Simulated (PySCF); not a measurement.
# Run report: CoBr2, frequency calculation

System: CoBr2, multiplicity 2.
Method: UKS-based PBE0, Co def2-TZVP, Br def2-TZVP; non-relativistic Hamiltonian; density fitting (PySCF 2.14.0).

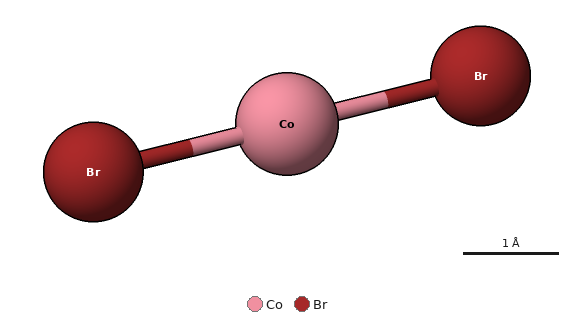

Fig. 1: The input geometry (ball-and-stick view, seen at an oblique angle). Sticks mark near contacts. Bond lengths as drawn: Br–Co 2.22 Å.

**Input file**
```python
from pyscf import gto, scf, dft
mol = gto.M(atom='''
Co     0.000000     0.000000     0.000000
Br     2.223000    -0.000000    -0.000000
Br    -2.223000     0.000000     0.000000''',
    basis={'Co': 'def2-TZVP', 'Br': 'def2-TZVP'},
    charge=0, spin=1)
mf = dft.UKS(mol, xc='PBE0')
mf.grids.atom_grid = (75, 302)
aux = {'Co': 'def2-universal-JKFIT', 'Br': 'def2-universal-JKFIT'}
mf = mf.density_fit(auxbasis=aux)
mf.conv_tol = 1e-09
mf.diis_space = 10
mf.max_cycle = 60
mf.verbose = 4
mf.kernel()
```

The script is an equivalent of the set-up of the self-consistent field. The run itself was carried out by a driver, which started from the orbitals of the step before it where there was one and computed the further properties.

Run as:
```bash
OMP_NUM_THREADS=4 python axn.py task.json out
```

**The program's output**
```
init E= -6530.33628263567
  alpha nocc = 49  HOMO = -0.309696247401429  LUMO = -0.128590492981869
  beta  nocc = 48  HOMO = -0.313827217762743  LUMO = -0.133806355749407
  HOMO = -0.309696247401  LUMO = -0.133806355749  gap/eV = 4.78621
cycle= 1 E= -6530.33628263558  delta_E= 8.46e-11  |g|= 2.4e-05  |ddm|= 1.53e-05
  alpha nocc = 49  HOMO = -0.309697528860545  LUMO = -0.12860305929343
  beta  nocc = 48  HOMO = -0.313829227513634  LUMO = -0.133820147990266
  HOMO = -0.309697528861  LUMO = -0.13382014799  gap/eV = 4.78587
cycle= 2 E= -6530.3362826338  delta_E= 1.79e-09  |g|= 8.81e-05  |ddm|= 4.68e-05
  alpha nocc = 49  HOMO = -0.309696591182258  LUMO = -0.128593506077103
  beta  nocc = 48  HOMO = -0.313827589084813  LUMO = -0.13380932327245
  HOMO = -0.309696591182  LUMO = -0.133809323272  gap/eV = 4.78614
cycle= 3 E= -6530.33628263574  delta_E= -1.95e-09  |g|= 2.36e-06  |ddm|= 3.74e-05
  alpha nocc = 49  HOMO = -0.309697088669883  LUMO = -0.128596675109715
  beta  nocc = 48  HOMO = -0.313827284193132  LUMO = -0.133810473842415
  HOMO = -0.30969708867  LUMO = -0.133810473842  gap/eV = 4.78612
cycle= 4 E= -6530.33628263584  delta_E= -9.46e-11  |g|= 5.74e-07  |ddm|= 4.72e-05
  alpha nocc = 49  HOMO = -0.309697134271809  LUMO = -0.128596869953302
  beta  nocc = 48  HOMO = -0.313827335643302  LUMO = -0.133810668006438
  HOMO = -0.309697134272  LUMO = -0.133810668006  gap/eV = 4.78611
Extra cycle  E= -6530.33628263584  delta_E= -4.55e-12  |g|= 1.1e-06  |ddm|= 1.4e-06
converged SCF energy = -6530.33628263584  <S^2> = 1.7571447  2S+1 = 2.8334747
```

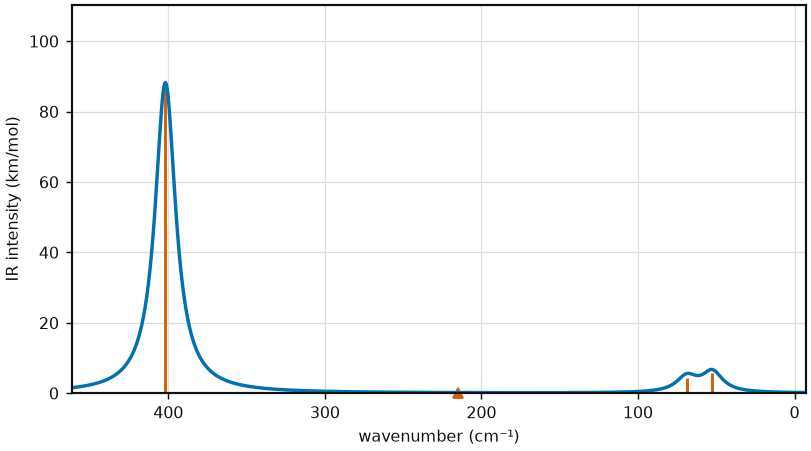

Fig. 2: Harmonic infrared spectrum, unscaled: sticks (degenerate modes added up, dark ones marked on the axis) with a Lorentzian envelope of 16 cm⁻¹ full width, scaled to the tallest stick. 4 modes from 52 to 402 cm⁻¹, none imaginary. The strongest line is at 402 cm⁻¹ (88 km/mol). All modes, in cm⁻¹ (km/mol): 52 (5.8), 69 (4.4), 215 (0.0), 402 (88). The two bends of a linear molecule should be equal; they aren't, because the electronic state found breaks the axial symmetry.

**Results in brief**

| quantity | value |
| --- | --- |
| outcome | converged |
| total energy | −6530.336283 hartree |
| ⟨S²⟩ | 1.757 |
| zero-point energy | 0.001681 hartree |
| dipole moment | 0.00 D |
| wavenumbers, lowest and highest | 52 and 402 cm⁻¹ |
| hardware | 4 threads of Arm Neoverse V2, 24 GiB of memory available, shared host |
| wall time | 80 s (CPU time 4.3 min) |
| peak memory | 1.2 GiB |

Checks after the run noted: the SCF density has lower symmetry than the nuclear frame; spin contamination. ⟨S²⟩ is 1.76 against 0.75 for a pure state: the solution is spin-contaminated.
